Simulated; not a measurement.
# Ge$_{2}$Se$_{2}$O (slab): what the fields show

The calculation's input:

```
crystal:
  lattice:
    - [4.2351072793, 0.0, 0.0]
    - [0.0, 3.9620833977, 0.0]
    - [0.0, 0.0, 19.7028722899]
  atoms:
    - { symbol: Ge, position: [0.0706158829, 0.25, 0.3304911327] }
    - { symbol: Ge, position: [0.5706158829, 0.75, 0.2076472734] }
    - { symbol: Se, position: [0.4893841171, 0.75, 0.3351223209] }
    - { symbol: Se, position: [0.9893841171, 0.25, 0.2030160852] }
    - { symbol: O, position: [0.8227174505, 1.0833333333, 0.4467811678], spin: 2.0 }
basis:
  ecutwfc: 420
kpoints:
  mp_grid: { grid: [6, 7, 1] }
hamiltonian:
  xc: pbe
  pseudopotentials: { kind: paw, paw: { folder: soft_1 } }
  dispersion: d3bj
scf:
  occupations: { method: gaussian, width: 0.05 }
output:
  forces: true
  eigenvalues: true
  populations: true
  write_density: true
  write_potential: true
  elf: true
  volumetric_format: npy
magnetization:
  spin_polarized: true
efield:
  axis: 3
  dipole_correction: true
  ramp_width: 0.04
```

Launched as:

```sh
dft run input.yaml --threads 2 --pin off --max-ram 6144MiB --backend cpu --events-out ev --progress --plain --runs-dir out
```

A point of a scan over the structure, not its minimum; not relaxed (largest force 1.1 eV/Å); PAW files of the earlier set (soft_1); spin-polarised.

These are results of an electronic-structure code, DFT PBE+D3(BJ), scalar-relativistic, plane waves, PAW, not measurements.

In a PAW calculation such maps are meaningful between the atoms, not at the nuclei.

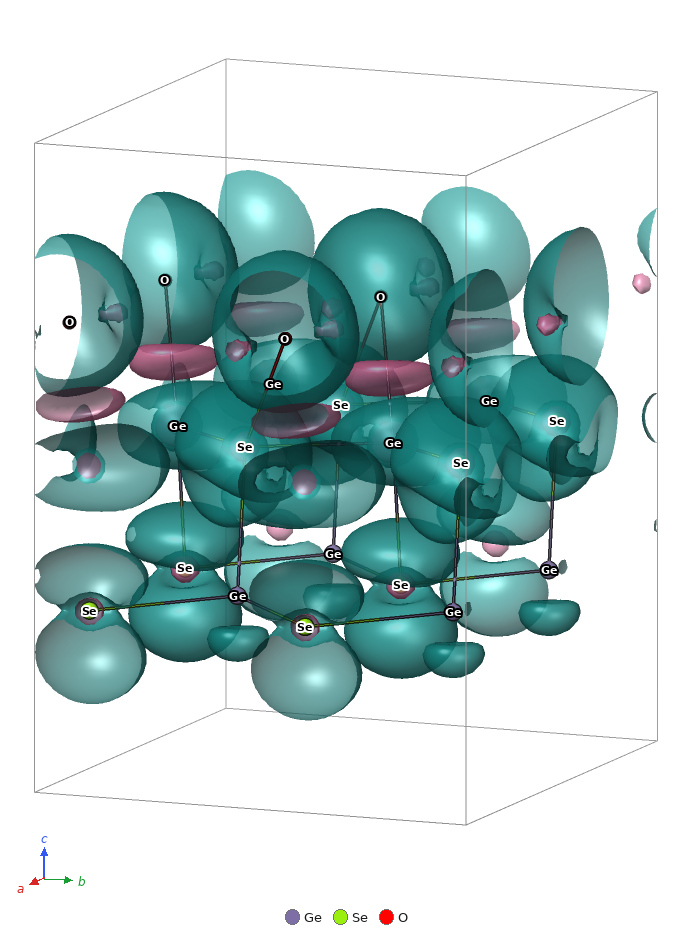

Figure 1. Isosurfaces of the magnetisation density (up minus down) at +0.008 (teal) and −0.008 e/Å³ (pink), seen slightly off an axis. Sticks mark near contacts.

### Where is the spin, and how is it ordered?

The spin density sits on O: +1.5 μB in one cell of 5 atoms, with smaller moments on other sites: Ge (up to +0.07 μB) and Se (up to +0.09 μB): a single local moment. The cell of the calculation (5 atoms) carries 2.0 μB of net spin moment.

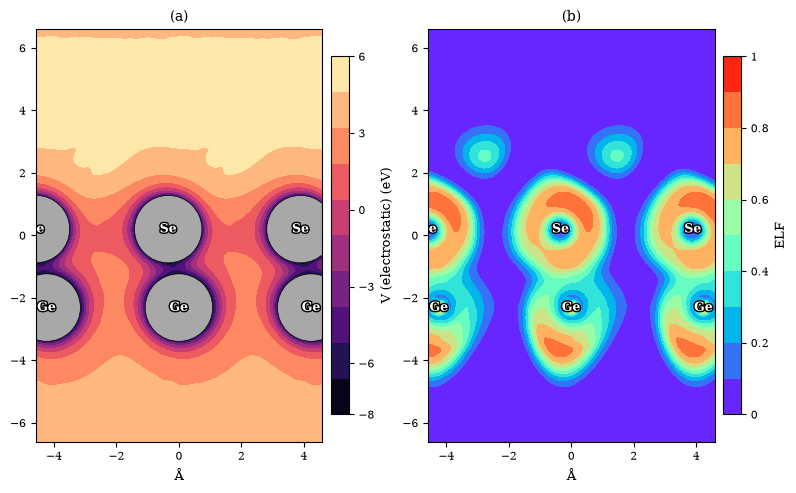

Figure 2. (a) electrostatic potential (local pseudopotential plus Hartree) felt by an electron; (b) electron localisation function on the (010) plane of the calculation cell, a cut from vacuum to vacuum. Grey discs cover the atomic cores in the potential map.

### What do the fields say about this system?

Atoms in the plane: Ge and Se. Ge–Se (2.53 Å): the ELF is about 0.70 at the midpoint. The ELF also peaks beside Ge, away from the bonds: non-bonding electrons, paired or unpaired. The features right at Ge lie inside the PAW spheres, where the map follows smoothed inner orbitals and isn't to be read closely.

A run of the PBE+D3(BJ) single point behind this (5 atoms in its input) took 37 s (wall time) on 2 threads of Intel Xeon 6975P-C (Granite Rapids), with a peak memory of 0.82 GiB. The host was shared, and the program was a development build.
